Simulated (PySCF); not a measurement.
# C4H6S (SMILES C=C(C)C=S) at 6 levels

We compute a comparison of 6 runs (HF/STO-3G, HF/def2-SVP, PBE0/3-21G, B3LYP/def2-SVP, PBE0/def2-SVP, CCSD(T)/6-31G) of C4H6S. 

The results are computed with PySCF 2.14.0.

### Step 1. Starting point

C4H6S has 11 atoms, charge 0, and is taken as a singlet. As SMILES, `C=C(C)C=S`. Geometry: relaxed at PBE0-D4/def2-TZVP. This is one conformer, not always the lowest.

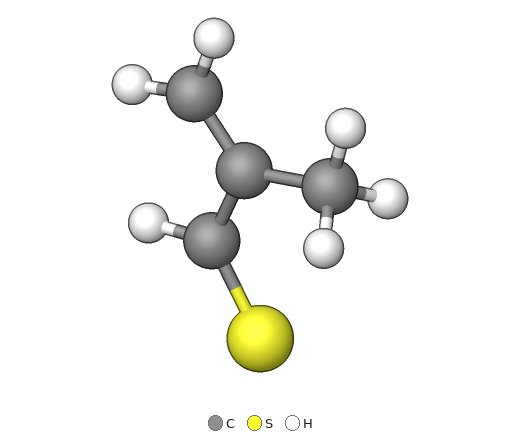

The structure, seen from a chosen angle (carbon grey, sulfur yellow, hydrogen white).

### Step 2. Energy and gradient at HF/STO-3G (run 1)

job.py reads:

```python
from pyscf import gto

mol = gto.Mole()
mol.atom = '''
C      1.298620     2.361969     0.861526
C      0.270231     0.203712     0.023622
C     -2.369528    -0.579957     0.622476
C      1.838892    -1.419184    -1.539182
S      1.013460    -4.098249    -2.758244
H      0.250389     3.672305     2.036558
H      3.227274     2.865959     0.384559
H     -3.307210     0.821086     1.806200
H     -3.458199    -0.840928    -1.112293
H     -2.381622    -2.403732     1.589827
H      3.740902    -0.690506    -1.876309
'''
mol.max_memory = 1860
mol.unit = 'bohr'
mol.verbose = 4
mol.spin = 0
mol.basis = 'sto-3g'
mol.build()

myscf = mol.RHF()
myscf.conv_tol = 1e-10
myscf.kernel()
if not myscf.converged:
    myscf = myscf.newton().run(myscf.mo_coeff, myscf.mo_occ)

e_final = myscf.e_tot
print('Final energy', e_final)
grad = myscf.nuc_grad_method().kernel()
myscf.analyze()
```

Run with:

```console
$ OMP_NUM_THREADS=1 python job.py
```

Standard output:

```text
PySCF version 2.14.0

[... 67 lines left out ...]
converged SCF energy = -546.201854483048
[... 17 lines left out ...]
Two-electron Coulomb Energy =          452.829035048762421
[... 7 lines left out ...]
MO #5   energy= -11.0261615483524  occ= 2
[... 5 lines left out ...]
MO #11  energy= -0.943238672109433 occ= 2
[... 5 lines left out ...]
MO #17  energy= -0.544364408862911 occ= 2
[... 5 lines left out ...]
MO #23  energy= -0.232044063869057 occ= 2
[... 5 lines left out ...]
MO #29  energy= 0.694145455584994  occ= 0
[... 5 lines left out ...]
MO #35  energy= 1.03644447036643   occ= 0
[... 49 lines left out ...]
Dipole moment(X, Y, Z, Debye):  0.02755,  1.11838,  0.63519
```

It took 2.4 s on 1 thread of Intel Xeon 6975P-C (Granite Rapids), shared host; peak memory 0.12 GiB.

### Step 3. Energy and gradient at HF/def2-SVP (run 2)

input.xyz reads:

```xyz
11

C      0.687200     1.249900     0.455900
C      0.143000     0.107800     0.012500
C     -1.253900    -0.306900     0.329400
C      0.973100    -0.751000    -0.814500
S      0.536300    -2.168700    -1.459600
H      0.132500     1.943300     1.077700
H      1.707800     1.516600     0.203500
H     -1.750100     0.434500     0.955800
H     -1.830000    -0.445000    -0.588600
H     -1.260300    -1.272000     0.841300
H      1.979600    -0.365400    -0.992900
```

input.py reads:

```python
# C=C(C)C=S
from pyscf import gto

molecule = gto.M(
    atom='input.xyz',
    verbose=4,
    basis='def2-svp',
    charge=0,
    max_memory=1860,
)

hf = molecule.RHF()
hf.conv_tol = 1e-10
hf.kernel()
if not hf.converged:
    hf = hf.newton().run(hf.mo_coeff, hf.mo_occ)

e_final = hf.e_tot
print(f'total energy: {e_final:.8f} hartree')
grad = hf.nuc_grad_method().kernel()
hf.analyze()
```

Run with:

```console
$ OMP_NUM_THREADS=1 python input.py
```

Standard output:

```text
PySCF version 2.14.0

[... 96 lines left out ...]
MO #6   energy= -8.93120846673629  occ= 2
[... 13 lines left out ...]
MO #20  energy= -0.510988957980206 occ= 2
[... 13 lines left out ...]
MO #34  energy= 0.439770150356554  occ= 0
[... 13 lines left out ...]
MO #48  energy= 0.858177320620531  occ= 0
[... 13 lines left out ...]
MO #62  energy= 1.19330525525593   occ= 0
[... 13 lines left out ...]
MO #76  energy= 1.99835918195202   occ= 0
[... 13 lines left out ...]
MO #90  energy= 2.59977055401063   occ= 0
[... 13 lines left out ...]
MO #104 energy= 3.60584426801997   occ= 0
[... 118 lines left out ...]
Dipole moment(X, Y, Z, Debye):  0.19788,  2.59922,  1.42307
```

Wall time 7.2 s (1 thread of Intel Xeon 6975P-C (Granite Rapids), shared host); peak memory 0.23 GiB.

Runs 3 to 4 aren't shown in full; the table further down has their settings and results.

### Step 4. Energy and forces at PBE0/def2-SVP (run 5)

calc.py reads:

```python
# C=C(C)C=S
from pyscf import gto, dft

mol = gto.Mole()
mol.atom = '''
C        0.687200       1.249900       0.455900
C        0.143000       0.107800       0.012500
C       -1.253900      -0.306900       0.329400
C        0.973100      -0.751000      -0.814500
S        0.536300      -2.168700      -1.459600
H        0.132500       1.943300       1.077700
H        1.707800       1.516600       0.203500
H       -1.750100       0.434500       0.955800
H       -1.830000      -0.445000      -0.588600
H       -1.260300      -1.272000       0.841300
H        1.979600      -0.365400      -0.992900
'''
mol.max_memory = 1860
mol.basis = 'def2-svp'
mol.verbose = 4
mol.build()

myscf = dft.RKS(mol)
myscf.xc = 'pbe0'
myscf.grids.level = 5
myscf.conv_tol = 1e-10
myscf.kernel()
if not myscf.converged:
    myscf = myscf.newton().run(myscf.mo_coeff, myscf.mo_occ)

e_final = myscf.e_tot
print('E(%s) = %.9f' % ('PBE0', e_final))
grad = myscf.nuc_grad_method().kernel()
dip = myscf.dip_moment()
pop, q = myscf.mulliken_pop()
```

Run with:

```console
$ OMP_NUM_THREADS=1 python calc.py
```

Standard output:

```text
PySCF version 2.14.0

[... 80 lines left out ...]
converged SCF energy = -553.620374798004
[... 13 lines left out ...]
Dipole moment(X, Y, Z, Debye): -0.02555,  2.25786,  1.31475
[... 116 lines left out ...]
charge of   10H =      0.06453
```

Wall time 27 s (1 thread of Intel Xeon 6975P-C (Granite Rapids), shared host); peak memory 1.1 GiB.

### Step 5. The energy at CCSD(T)/6-31G (run 6)

input.py reads:

```python
from pyscf import gto, cc

mol = gto.M(
    atom=[
    ('C', (0.687200, 1.249900, 0.455900)),
    ('C', (0.143000, 0.107800, 0.012500)),
    ('C', (-1.253900, -0.306900, 0.329400)),
    ('C', (0.973100, -0.751000, -0.814500)),
    ('S', (0.536300, -2.168700, -1.459600)),
    ('H', (0.132500, 1.943300, 1.077700)),
    ('H', (1.707800, 1.516600, 0.203500)),
    ('H', (-1.750100, 0.434500, 0.955800)),
    ('H', (-1.830000, -0.445000, -0.588600)),
    ('H', (-1.260300, -1.272000, 0.841300)),
    ('H', (1.979600, -0.365400, -0.992900)),
],
    max_memory=1860,
    verbose=3,
    basis='6-31g',
    spin=0,
)

calc0 = mol.RHF()
calc0.conv_tol = 1e-10
calc0.kernel()
if not calc0.converged:
    calc0 = calc0.newton().run(calc0.mo_coeff, calc0.mo_occ)

mycc = cc.CCSD(calc0, frozen=9)
mycc.kernel()
e_t = mycc.ccsd_t()
e_tot = mycc.e_tot + e_t
print('Final energy', e_tot)
dip = calc0.dip_moment()
pop, q = calc0.mulliken_pop()
```

Run with:

```console
$ OMP_NUM_THREADS=1 python input.py
```

Standard output:

```text
converged SCF energy = -552.346979329032
E(CCSD) = -552.8066198363538  E_corr = -0.4596405073220952
CCSD(T) correction = -0.0151459273289241
Final energy -552.8217657636827
Dipole moment(X, Y, Z, Debye):  0.20520,  3.19418,  1.76394
 ** Mulliken pop  **
pop of  0 C 1s            1.99770
pop of  0 C 2s            0.69888
pop of  0 C 3s            0.60056
pop of  0 C 2px           0.70882
pop of  0 C 2py           0.70306
pop of  0 C 2pz           0.56612
pop of  0 C 3px           0.37789
pop of  0 C 3py           0.27754
pop of  0 C 3pz           0.42422
pop of  1 C 1s            1.99774
pop of  1 C 2s            0.69634
pop of  1 C 3s            0.45522
pop of  1 C 2px           0.71530
pop of  1 C 2py           0.70933
pop of  1 C 2pz           0.59245
pop of  1 C 3px           0.21539
pop of  1 C 3py           0.19183
pop of  1 C 3pz           0.34527
pop of  2 C 1s            1.99770
pop of  2 C 2s            0.64766
pop of  2 C 3s            0.72812
pop of  2 C 2px           0.67463
pop of  2 C 2py           0.71271
pop of  2 C 2pz           0.70711
pop of  2 C 3px           0.23009
pop of  2 C 3py           0.38458
pop of  2 C 3pz           0.39402
pop of  3 C 1s            1.99793
pop of  3 C 2s            0.71254
pop of  3 C 3s            0.68283
pop of  3 C 2px           0.72077
pop of  3 C 2py           0.68297
pop of  3 C 2pz           0.51283
pop of  3 C 3px           0.41469
pop of  3 C 3py           0.33264
pop of  3 C 3pz           0.38217
pop of  4 S 1s            1.99975
pop of  4 S 2s            1.99830
pop of  4 S 3s            1.31386
pop of  4 S 4s            0.61057
pop of  4 S 2px           1.99423
pop of  4 S 2py           1.99138
pop of  4 S 2pz           1.99199
pop of  4 S 3px           1.17870
pop of  4 S 3py           0.83701
pop of  4 S 3pz           0.89536
pop of  4 S 4px           0.58511
pop of  4 S 4py           0.12876
pop of  4 S 4pz           0.43149
pop of  5 H 1s            0.53433
pop of  5 H 2s            0.27478
pop of  6 H 1s            0.53544
pop of  6 H 2s            0.27779
pop of  7 H 1s            0.53548
pop of  7 H 2s            0.30261
pop of  8 H 1s            0.52738
pop of  8 H 2s            0.28074
pop of  9 H 1s            0.52741
pop of  9 H 2s            0.28066
pop of  10 H 1s           0.53246
pop of  10 H 2s           0.24474
 ** Mulliken atomic charges  **
charge of    0C =     -0.35478
charge of    1C =      0.08112
charge of    2C =     -0.47663
charge of    3C =     -0.43937
charge of    4S =      0.04349
charge of    5H =      0.19089
charge of    6H =      0.18677
charge of    7H =      0.16191
charge of    8H =      0.19188
charge of    9H =      0.19192
charge of   10H =      0.22280
```

Wall time 6 s (1 thread of Intel Xeon 6975P-C (Granite Rapids), shared host); peak memory 0.2 GiB.

### Step 6. Overview of the runs

```csv
run,level,integration grid,task,energy (Eh),dipole moment (D) of the reference,HOMO energy (eV),LUMO energy (eV),wall time
1,HF/STO-3G,–,gradient,-546.201854,1.29,-6.31,4.85,2.4 s
2,HF/def2-SVP,–,gradient,-552.217270,2.97,-9.20,1.16,7.2 s
3,PBE0/3-21G,5,gradient,-551.027936,3.14,-6.38,-2.44,14 s
4,B3LYP/def2-SVP,5,gradient,-553.970630,2.49,-5.99,-2.56,34 s
5,PBE0/def2-SVP,5,gradient,-553.620375,2.61,-6.31,-2.46,27 s
6,CCSD(T)/6-31G,–,energy,-552.821766,3.65,-9.28,1.00,6 s
```

### Step 7. Results

| quantity | value |
| --- | --- |
| run 6: total energy | -552.82177 Eh |
| run 6: dipole moment (Hartree–Fock density) | 3.65 D |
| run 6: HOMO energy (Hartree–Fock orbitals) | -9.28 eV |
| run 6: LUMO energy (Hartree–Fock orbitals) | 1.00 eV |
| run 6: HOMO–LUMO gap (Hartree–Fock orbitals) | 10.29 eV |
| run 6: correlation energy (9 core orbitals frozen) | -474.8 mEh |
| run 6: (T) correction | -15.15 mEh |
| run 6: T1 diagnostic | 0.016 |

What this shows: Over runs 1, 2, 3, 4, 5 the dipole moment (its size) runs from 1.29 D (HF/STO-3G) to 3.14 D (PBE0/3-21G). The two ends differ in method and basis. Over runs 1, 2, 3, 4, 5 the HOMO–LUMO gap runs from 3.43 eV (B3LYP/def2-SVP) to 11.16 eV (HF/STO-3G). Totals of different functionals can't be ranked against each other. In run 1 the basis is minimal, so the values are rough. All runs together took 90 s, the longest 34 s.
